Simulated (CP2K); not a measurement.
**C2H6Si (SMILES C[Si]C): PM3**

Aim: the vertical ionisation energy of C2H6Si at PM3, from 2 runs. 

The results are computed with CP2K 2026.2.

1 further run of the same task is left out (set aside as unsound or not needed). Runs told in other sessions of the task aren't counted.

## Step 1: The structure to begin with

C2H6Si: 9 atoms, total charge 0, spin state singlet. As SMILES, `C[Si]C`. Geometry: relaxed at PBE0-D4/def2-TZVP.

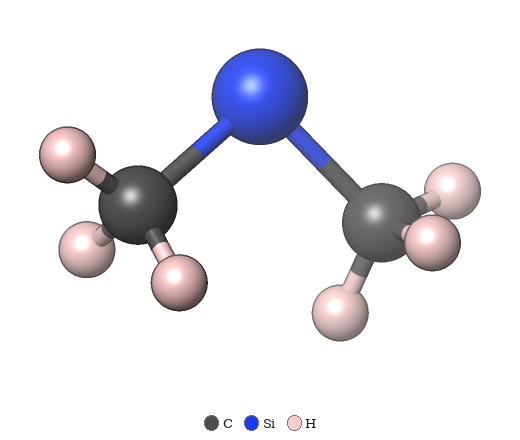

The structure, seen from a chosen angle (carbon dark grey, silicon blue, hydrogen pink).

## Step 2: A single-point energy at PM3

Contents of qs.inp:

```
&GLOBAL
  PROJECT_NAME qs
  RUN_TYPE ENERGY
  PRINT_LEVEL MEDIUM
&END GLOBAL

&FORCE_EVAL
  METHOD QUICKSTEP
  &DFT
    &QS
      METHOD PM3
      EPS_DEFAULT 1.0E-10
      &SE
        &COULOMB
          CUTOFF [angstrom] 50
          RC_RANGE [angstrom] 0
        &END COULOMB
        &EXCHANGE
          CUTOFF [angstrom] 50
          RC_RANGE [angstrom] 0
        &END EXCHANGE
      &END SE
    &END QS
    &POISSON
      PERIODIC NONE
      POISSON_SOLVER ANALYTIC
    &END POISSON
    &SCF
      SCF_GUESS ATOMIC
      EPS_SCF 1.0E-06
      MAX_SCF 40
      &OT
        MINIMIZER DIIS
        PRECONDITIONER FULL_ALL
      &END OT
      &OUTER_SCF
        EPS_SCF 1.0E-06
        MAX_SCF 8
      &END OUTER_SCF
    &END SCF
    &PRINT
      &MOMENTS
        PERIODIC F
        REFERENCE COM
        MAX_MOMENT 1
      &END MOMENTS
      &MO_CUBES
        NLUMO 3
        NHOMO -1
        WRITE_CUBE F
      &END MO_CUBES
      &HIRSHFELD OFF
      &END HIRSHFELD
    &END PRINT
  &END DFT
  ! atoms, cell and kinds
  &SUBSYS
    ! box in angstrom
    &CELL
      ABC 18.5 19.9 19
      PERIODIC NONE
    &END CELL
    &COORD
      C     -0.527400     1.047300    -0.805300
      Si     0.896800    -0.199700    -0.912800
      C      0.601900    -1.069400     0.746000
      H     -1.430700     0.480400    -1.082200
      H     -0.439700     1.875000    -1.511000
      H     -0.703500     1.436700     0.202600
      H     -0.455600    -1.193000     1.001000
      H      1.117900    -2.026600     0.837300
      H      1.028800    -0.397000     1.507100
    &END COORD
    &TOPOLOGY
      &CENTER_COORDINATES
      &END CENTER_COORDINATES
    &END TOPOLOGY
  &END SUBSYS
&END FORCE_EVAL
```

Started as:

```console
$ OMP_NUM_THREADS=1 cp2k.psmp -i qs.inp -o qs.out
```

What it wrote:

```text
CP2K| version string:                                       CP2K version 2026.2
[...]
 GLOBAL| Method name                                                        CP2K
[...]
 GLOBAL| Run type                                                         ENERGY
[...]
                             - Atoms:                                          9
[...]
                             - Spherical basis functions:                     18
[...]
 Number of electrons:                                                         18
[...]
     1 OT DIIS     0.15E+00    0.0     0.45272816       -11.2976648677 -1.13E+01
[...]
     5 OT DIIS     0.15E+00    0.0     0.00000049       -14.7204010307 -2.20E-10
  *** SCF run converged in     5 steps ***
  Core-core repulsion energy [eV]:                            772.88462004503037
  Core Hamiltonian energy [eV]:                              -586.02438994207807
  Two-electron integral energy [eV]:                        -1174.84542614308930
  Electronic energy [eV]:                                   -1173.44710301362284
  Total energy [eV]:                                         -400.56248296859235
  Atomic reference energy [eV]:                               401.76532953922055
  Heat of formation [kcal/mol]:                                27.73830307410779
[...]
 SE_DIPOLE| Moment [Debye]          1.51697627      -0.33238550      -1.55609152
 SE_DIPOLE| Derivative [a.u.]       0.00000000       0.00000000       0.00000000
 *** WARNING in qs_scf_post_se.F:140 :: Printing of MO cube files not ***
 *** implemented for Semi-Empirical method.                           ***
 ENERGY| Total FORCE_EVAL ( QS ) energy [hartree]            -14.720401030691463
[...]
```

Wall time 0.63 s (1 thread of Arm Neoverse V1, shared host).

## Step 3: The doublet cation

Contents of molecule.inp:

```
&GLOBAL
  PROJECT_NAME molecule
  RUN_TYPE ENERGY
  PRINT_LEVEL MEDIUM
&END GLOBAL

&FORCE_EVAL
  METHOD QS
  &DFT
    CHARGE 1
    MULTIPLICITY 2
    SPIN_POLARIZED T
    # Quickstep
    &QS
      METHOD PM3
      EPS_DEFAULT 1.0E-10
      &SE
        &COULOMB
          CUTOFF [angstrom] 50
          RC_RANGE [angstrom] 0
        &END COULOMB
        &EXCHANGE
          CUTOFF [angstrom] 50
          RC_RANGE [angstrom] 0
        &END EXCHANGE
      &END SE
    &END QS
    &POISSON
      PERIODIC NONE
      POISSON_SOLVER ANALYTIC
    &END POISSON
    &SCF
      SCF_GUESS ATOMIC
      EPS_SCF 1.0E-06
      MAX_SCF 40
      &OT ON
        MINIMIZER DIIS
        PRECONDITIONER FULL_ALL
      &END OT
      &OUTER_SCF
        EPS_SCF 1.0E-06
        MAX_SCF 8
      &END OUTER_SCF
    &END SCF
    &PRINT
      &MOMENTS
        PERIODIC F
        REFERENCE COM
        MAX_MOMENT 1
      &END MOMENTS
      &MO_CUBES
        NLUMO 3
        NHOMO -1
        WRITE_CUBE F
      &END MO_CUBES
      &HIRSHFELD OFF
      &END HIRSHFELD
    &END PRINT
  &END DFT
  # structure
  &SUBSYS
    # vacuum box
    &CELL
      ABC [angstrom] 18.5 19.9 19
      PERIODIC NONE
    &END CELL
    &COORD
      C     -0.527400     1.047300    -0.805300
      Si     0.896800    -0.199700    -0.912800
      C      0.601900    -1.069400     0.746000
      H     -1.430700     0.480400    -1.082200
      H     -0.439700     1.875000    -1.511000
      H     -0.703500     1.436700     0.202600
      H     -0.455600    -1.193000     1.001000
      H      1.117900    -2.026600     0.837300
      H      1.028800    -0.397000     1.507100
    &END COORD
    &TOPOLOGY
      &CENTER_COORDINATES
      &END CENTER_COORDINATES
    &END TOPOLOGY
  &END SUBSYS
&END FORCE_EVAL
```

Started as:

```console
$ OMP_NUM_THREADS=1 cp2k.psmp -i molecule.inp -o molecule.out
```

What it wrote:

```text
CP2K| version string:                                       CP2K version 2026.2
[...]
 GLOBAL| Method name                                                        CP2K
[...]
 GLOBAL| Run type                                                         ENERGY
[...]
                             - Atoms:                                          9
[...]
                             - Spherical basis functions:                     18
[...]
 Number of electrons:                                                          9
[...]
     1 OT DIIS     0.15E+00    0.0     0.22606159       -10.9201867382 -1.09E+01
[...]
     6 OT DIIS     0.15E+00    0.0     0.00000066       -14.4350637688 -7.07E-10
  *** SCF run converged in     6 steps ***
  Core-core repulsion energy [eV]:                            772.88462004503037
  Core Hamiltonian energy [eV]:                              -562.54343050051068
  Two-electron integral energy [eV]:                        -1206.27850150133600
  Electronic energy [eV]:                                   -1165.68268125117856
  Total energy [eV]:                                         -392.79806120614836
  Atomic reference energy [eV]:                               401.76532953922055
  Heat of formation [kcal/mol]:                               206.79013670022815
[...]
 SE_DIPOLE| Moment [Debye]         -1.29282701       0.28457194       1.33150809
 SE_DIPOLE| Derivative [a.u.]       0.00000000       0.00000000       0.00000000
 *** WARNING in qs_scf_post_se.F:140 :: Printing of MO cube files not ***
 *** implemented for Semi-Empirical method.                           ***
 ENERGY| Total FORCE_EVAL ( QS ) energy [hartree]            -14.435063768780278
[...]
```

Run time: 1 s. Hardware: 1 thread of Arm Neoverse V1, shared host.

## Step 4: Results

Level: PM3.

| quantity | value |
| --- | --- |
| singlet C2H6Si: total energy | -14.72040 Eh |
| singlet C2H6Si: dipole moment | 2.20 D |
| singlet C2H6Si: heat of formation | 27.7 kcal/mol |
| doublet cation: total energy | -14.43506 Eh |
| doublet cation: heat of formation | 206.8 kcal/mol |
| vertical ionisation energy (to the doublet cation) | 7.764 eV |

**Reading.** The vertical ionisation energy comes to 7.76 eV (179 kcal/mol).
